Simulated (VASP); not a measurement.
## How biaxial strain in the (001) plane changes Al

Wanted: the elastic response of Al to biaxial strain in the (001) plane, with a fit that predicts a row left out.

Program: VASP 6.6.1. Level of theory: r2SCAN; plane waves and PAW (Al), in the first sound run; inputs show where later runs differ. Results are calculated unless marked as measured.

### Step 1. The structure

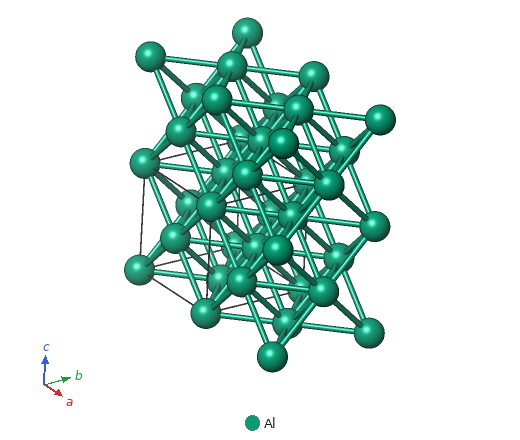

The starting structure, seen from a free direction (aluminium teal). 2×1×2 cells are drawn. This picture shows the conventional cell, with its axes. Some periodic images of atoms are drawn too.

### Step 2. Relax the crystal, r2SCAN

The series starts from the cell that this level prefers, so that zero strain is near zero stress.

This step took 2 runs in a row; the last is shown.

Level: r2SCAN; plane waves and PAW (Al).

Input file INCAR:

```
SYSTEM = Al
PREC = Accurate
ENCUT = 450
EDIFF = 1E-07
NELM = 120
ISMEAR = 1
SIGMA = 0.15
LREAL = .FALSE.
ALGO = Normal
METAGGA = R2SCAN
LASPH = .TRUE.
NBANDS = 7
LORBIT = 11
LWAVE = .FALSE.
LCHARG = .FALSE.
KPAR = 8
IBRION = 2
NSW = 40
ISIF = 3
EDIFFG = -0.005
POTIM = 0.4
```

Input file POSCAR:

```
Al
1.0
    0.0000000000      1.9938882955      1.9938882955
    1.9938882955      0.0000000000      1.9938882955
    1.9938882955      1.9938882955      0.0000000000
Al
1
Direct
    0.0000000000      0.0000000000      0.0000000000
```

Input file KPOINTS:

```
Automatic mesh
0
Gamma
25 25 25
0 0 0
```

Potentials, in the order of the species: Al (PBE family, release 64).

Run with:

```
$ mpirun -np 8 vasp_std
```

What it wrote:

```text
[banner, memory and clock lines left out]
running    8 mpi-ranks, on    1 nodes
[...]
|                                                                             |
|           W    W    AA    RRRRR   N    N  II  N    N   GGGG   !!!           |
|           W    W   A  A   R    R  NN   N  II  NN   N  G    G  !!!           |
|           W    W  A    A  R    R  N N  N  II  N N  N  G       !!!           |
|           W WW W  AAAAAA  RRRRR   N  N N  II  N  N N  G  GGG   !            |
|           WW  WW  A    A  R   R   N   NN  II  N   NN  G    G                |
|           W    W  A    A  R    R  N    N  II  N    N   GGGG   !!!           |
|                                                                             |
|     For optimal performance we recommend to set                             |
|       NCORE = 2 up to number-of-cores-per-socket                            |
|     NCORE specifies how many cores store one orbital (NPAR=cpu/NCORE).      |
|     This setting can greatly improve the performance of VASP for DFT.       |
[...]
|     You enforced a specific xc type in the INCAR file but a different       |
|     [... a line on the potential file left out ...]
|     I HOPE YOU KNOW WHAT YOU ARE DOING!                                     |
|                                                                             |

 LDA part: xc-table for (None), standard interpolation
 POSCAR, INCAR and KPOINTS ok, starting setup
[...]
entering main loop
       N       E                     dE             d eps       ncg     rms          rms(c)
DAV:   1    -0.548222542371E+01   -0.54822E+01   -0.84095E+02  6496   0.211E+02
DAV:   2    -0.690578895915E+01   -0.14236E+01   -0.13696E+01  8617   0.213E+01
DAV:   3    -0.691435117248E+01   -0.85622E-02   -0.85566E-02  8736   0.185E+00
DAV:   4    -0.691436927692E+01   -0.18104E-04   -0.18105E-04  9667   0.739E-02
[...]
DAV:  11    -0.673865156935E+01   -0.14568E-06   -0.36500E-09  7322   0.504E-04    0.818E-04
DAV:  12    -0.673865226253E+01   -0.69318E-06   -0.11374E-09  4550   0.187E-04    0.341E-05
DAV:  13    -0.673865223707E+01    0.25465E-07   -0.12092E-10  3892   0.797E-05
   1 F= -.67386522E+01 E0= -.67385719E+01  d E =-.673865E+01
[...]
reached required accuracy - stopping structural energy minimisation
```

Run time: 10 s. Hardware: 8 MPI ranks of Intel Xeon 6975P-C (Granite Rapids), shared host; peak memory 1.1 GiB; 76 s of CPU time.

The logs omit lines about the potential files and the build; timing stands in the text.

Parts of OUTCAR (step 2):

```text
  Total        0.0035551      0.0035551      0.0035551      0.0000000     -0.0000000     -0.0000000
  in kB        0.3592778      0.3592778      0.3592778      0.0000000     -0.0000000     -0.0000000
  external PRESSURE =       0.3592778 kB  Pullay stress =       0.0000000 kB

 POSITION                                       TOTAL-FORCE (eV/Angst)
 -----------------------------------------------------------------------------------
      0.00000      0.00000      0.00000         0.000000      0.000000      0.000000
 -----------------------------------------------------------------------------------
    total drift:                                0.000000     -0.000000     -0.000000

  FREE ENERGIE OF THE ION-ELECTRON SYSTEM (eV)
  ---------------------------------------------------
  free  energy   TOTEN  =        -6.7386522371 eV

  energy  without entropy=       -6.7384113660  energy(sigma->0) =       -6.73857195

 reached required accuracy - stopping structural energy minimisation

[... 3 further parts left out ...]
[key lines of the parts left out:]
E-fermi :   8.4806
```

This run gave:

| Property | Result |
| --- | --- |
| energy(sigma→0) of the program | -6.7386 eV |
| stress, compression positive | xx, yy, zz 0.04, 0.04, 0.04 GPa |
| volume | 15.854 Å³ |
| ionic steps | 1 |

### Step 3. Strain along the normal, r2SCAN

One member in full: the plane is strained by -2 %, and the strain along the normal is moved by secant steps until the normal stress is under 0.012 GPa or five steps are spent; the atoms relax at each step.

This step took 3 runs, each at a new trial strain with the atoms of the one before; the last is shown.

Level: r2SCAN; plane waves and PAW (Al).

INCAR, as its differences from that of step 2:

```diff
@@ -15,7 +15,7 @@
 LCHARG = .FALSE.
-KPAR = 8
-IBRION = 2
-NSW = 40
-ISIF = 3
-EDIFFG = -0.005
-POTIM = 0.4
+KPAR = 2
+IBRION = 1
+NSW = 25
+ISIF = 2
+EDIFFG = -0.004
+POTIM = 0.3
```

Input file POSCAR:

```
Al
1.0
    0.0000000000      1.9540105300      2.0311006970
    1.9540105300      0.0000000000      2.0311006970
    1.9540105300      1.9540105300      0.0000000000
Al
1
Direct
    0.0000000000      0.0000000000      0.0000000000
```

KPOINTS is that of step 2.

Run with:

```
$ mpirun -np 2 vasp_std
```

What it wrote:

```text
[banner, memory and clock lines left out]
running    2 mpi-ranks, on    1 nodes
[...]
[... a notice as in an earlier step ...]

 LDA part: xc-table for (None), standard interpolation
 POSCAR, INCAR and KPOINTS ok, starting setup
[...]
entering main loop
       N       E                     dE             d eps       ncg     rms          rms(c)
DAV:   1    -0.539576324725E+01   -0.53958E+01   -0.82744E+02 16856   0.209E+02
DAV:   2    -0.689470044874E+01   -0.14989E+01   -0.14379E+01 22267   0.216E+01
DAV:   3    -0.690352279340E+01   -0.88223E-02   -0.88144E-02 22393   0.189E+00
DAV:   4    -0.690354158553E+01   -0.18792E-04   -0.18793E-04 25137   0.757E-02
[...]
DAV:  11    -0.673244983200E+01   -0.16218E-06   -0.50913E-09 18851   0.556E-04    0.444E-04
DAV:  12    -0.673245031892E+01   -0.48692E-06   -0.93889E-10 11697   0.169E-04    0.672E-05
DAV:  13    -0.673245028734E+01    0.31580E-07   -0.10608E-10 10290   0.757E-05
   1 F= -.67324503E+01 E0= -.67324678E+01  d E =-.673245E+01
 BRION: g(F)=  0.000E+00 g(S)=  0.000E+00
 reached required accuracy - stopping structural energy minimisation
```

The job ended after 79 s (2 MPI ranks; peak memory 0.37 GiB; 2.6 min of CPU time).

From OUTCAR (step 3):

```text
  Total        0.3360711      0.3360711     -0.0003670      0.0000000      0.0000000     -0.0000000
  in kB       34.7157423     34.7157423     -0.0379128      0.0000000      0.0000000     -0.0000000
  external PRESSURE =      23.1311906 kB  Pullay stress =       0.0000000 kB

 POSITION                                       TOTAL-FORCE (eV/Angst)
 -----------------------------------------------------------------------------------
      0.00000      0.00000      0.00000         0.000000      0.000000      0.000000
 -----------------------------------------------------------------------------------
    total drift:                                0.000000      0.000000      0.000000

  FREE ENERGIE OF THE ION-ELECTRON SYSTEM (eV)
  ---------------------------------------------------
  free  energy   TOTEN  =        -6.7324502873 eV

  energy  without entropy=       -6.7325027279  energy(sigma->0) =       -6.73246777

[... 1 part as in an earlier step ...]

[... 3 further parts left out ...]
[key lines of the parts left out:]
E-fermi :   8.6763
```

Numbers from this step:

```
energy(sigma→0) of the program : -6.7325 eV
stress, compression positive   : xx, yy, zz 3.47, 3.47, 0.00 GPa
ionic steps                    : 1
```

### Step 4. The table

The other members went through these steps as far as the tables show, with the same cutoff and, step by step, the same mesh; 27 runs are not shown. The session took 1.2 core hours (wall time by ranks) on a shared machine.

| in-plane strain (%) | strain along the normal (%) | in-plane stress, tension positive (GPa) | energy above the unstrained row (meV/atom) |
| --- | --- | --- | --- |
| -2.000 | 1.866 | -3.472 | 6.103 |
| -1.500 | 1.461 | -2.443 | 3.207 |
| -1.000 | 1.056 | -1.475 | 1.329 |
| -0.500 | 0.564 | ? | ? |
| 0 | 0.030 | -0.015 | 0.000 |
| 0.500 | -0.492 | 0.609 | 0.237 |
| 1.000 | -0.862 | 1.389 | 1.168 |
| 1.500 | -1.291 | 2.065 | 2.891 |
| 2.000 | -1.737 | 2.671 | 5.296 |

### Step 5. A fit to the known rows

Fitting a parabola to the 8 known rows (e: strain in %) gives stress = − 0.09114 e² + 1.507 e − 0.009972 in GPa; the residuals are 0.070 GPa r.m.s.

At e = -0.5 this predicts -0.786 GPa.

### Step 6. The withheld row

The calculation gives -0.689 GPa, so the prediction is 0.097 GPa too low, within twice the residual of the fit.

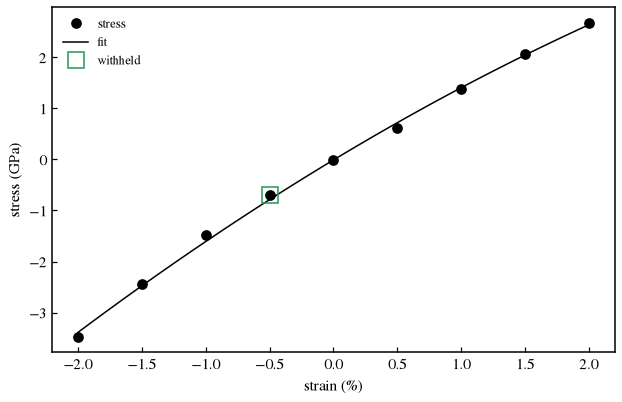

The rows, the fit and the withheld row.

Slopes at zero strain, from cubics through all rows: strain ratio -0.983, stress over strain 139 GPa (the cubic misses the stress by 0.04 GPa r.m.s., so this slope is good to some per cent only).

### Step 7. What came out

- error of the predicted stress: -0.097 GPa
- ratio of normal to in-plane strain: -0.983
- biaxial modulus: 139 GPa

As a check, the curvature of the energy gives 128 GPa for the same modulus (energy per volume = M × strain²), 8 % from the slope of the stress. These are static values: temperature and zero-point motion are left out. In a metal the slopes also depend on mesh and smearing, which were held through the series.

[Lines on the potential files, build, host, timing and source positions are cut from VASP's logs without a mark.]

[Logs are printed without paths, hosts, clocks, repeated set-up lines and the standing remarks that a program may print on its own settings, such as how far it seeks lower states.]

[Hosts, paths, dates, database ids (printed as entryN), source tags and the programs' standing remarks are cut or masked in the printed files.]

[In band tables of VASP the shares of atoms and orbitals are scaled to a sum of 1 inside the atoms' spheres.]
